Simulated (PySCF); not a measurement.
## Run report: CoF₃, frequency calculation

System: CoF₃, multiplicity 3.
Method: UKS-based PBE0, Co def2-TZVP, F def2-TZVP; non-relativistic Hamiltonian; density fitting (PySCF 2.14.0).

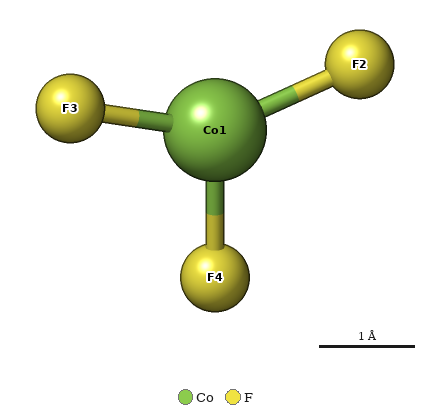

**Figure 1.** The structure as given in the input (ball-and-stick view, seen at a tilt; atoms are numbered from 1 in the order of the input). Sticks mark near contacts. Bond lengths as drawn: Co–F 1.70 Å.

The input:
```python
from pyscf import gto, scf, dft
mol = gto.M(atom='''
Co     0.056338     0.098844    -0.000976
F      1.716615    -0.267146    -0.005018
F     -1.104630     1.340865    -0.005586
F     -0.786830    -1.380484     0.013635''',
    basis={'Co': 'def2-TZVP', 'F': 'def2-TZVP'},
    charge=0, spin=2)
mf = dft.UKS(mol, xc='PBE0')
mf.grids.atom_grid = (75, 302)
aux = {'Co': 'def2-universal-JKFIT', 'F': 'def2-universal-JKFIT'}
mf = mf.density_fit(auxbasis=aux)
mf.conv_tol = 1e-09
mf.diis_space = 10
mf.max_cycle = 60
mf.verbose = 4
mf.kernel()
```

The script is an equivalent of the set-up of the self-consistent field. The run itself was carried out by a driver, which started from the orbitals of the step before it where there was one and computed the further properties.

Run on 4 threads of Intel Xeon @ 2.50GHz (Skylake/Cascade Lake), 32 GiB of memory available, shared host.

Launch command:
```bash
OMP_NUM_THREADS=4 python axn.py task.json out
```

The program's output:
```
init E= -1681.93953057074
  alpha nocc = 28  HOMO = -0.404158016530706  LUMO = -0.175730698086003
  beta  nocc = 26  HOMO = -0.384066665767324  LUMO = -0.182533548960729
  HOMO = -0.384066665767  LUMO = -0.182533548961  gap/eV = 5.48400
cycle= 1 E= -1681.93953057074  delta_E= -1.59e-12  |g|= 6.13e-06  |ddm|= 6.49e-06
  alpha nocc = 28  HOMO = -0.404158033126516  LUMO = -0.175730324056567
  beta  nocc = 26  HOMO = -0.384066921818419  LUMO = -0.182533111600765
  HOMO = -0.384066921818  LUMO = -0.182533111601  gap/eV = 5.48401
Extra cycle  E= -1681.93953057071  delta_E= 3.16e-11  |g|= 1.4e-05  |ddm|= 1.01e-05
converged SCF energy = -1681.93953057071  <S^2> = 2.4121563  2S+1 = 3.2632231
```

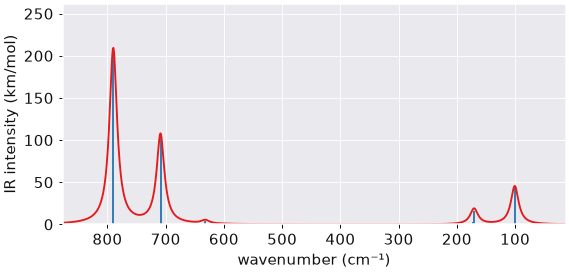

**Figure 2.** Harmonic infrared spectrum, unscaled: sticks (degenerate modes added up, dark ones marked on the axis) with a Lorentzian envelope of 16 cm⁻¹ full width, scaled to the tallest stick. 6 modes from 101 to 790 cm⁻¹, none imaginary. The strongest line is at 790 cm⁻¹ (210 km/mol). All modes, in cm⁻¹ (km/mol): 101 (46), 170 (16.2), 172 (2.6), 632 (4.1), 709 (107), 790 (210).

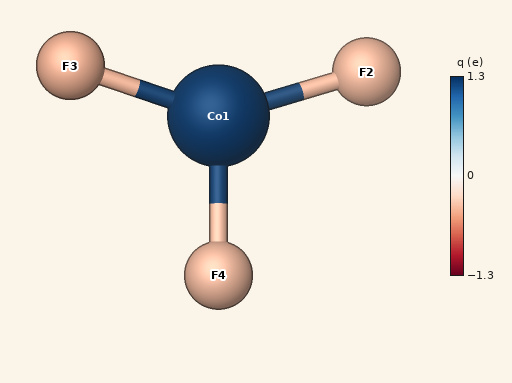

**Figure 3.** Mulliken charges, as the colour of each atom (ball-and-stick view, seen at a tilt; atoms are numbered from 1 in the order of the input; Mulliken charges depend strongly on the basis). By element: Co +1.26 and F −0.43 to −0.40 e.

Results in brief:

- outcome: converged
- total energy: −1681.939531 hartree
- ⟨S²⟩: 2.412
- zero-point energy: 0.005862 hartree
- dipole moment: 1.29 D
- wavenumbers, lowest and highest: 101 and 790 cm⁻¹
- wall time: 4.2 min (CPU time 15 min)
- peak memory: 1.6 GiB

Notes:

Checks after the run noted: the SCF density has lower symmetry than the nuclear frame; spin contamination. ⟨S²⟩ is 2.41 against 2.00 for a pure state: the solution is spin-contaminated.
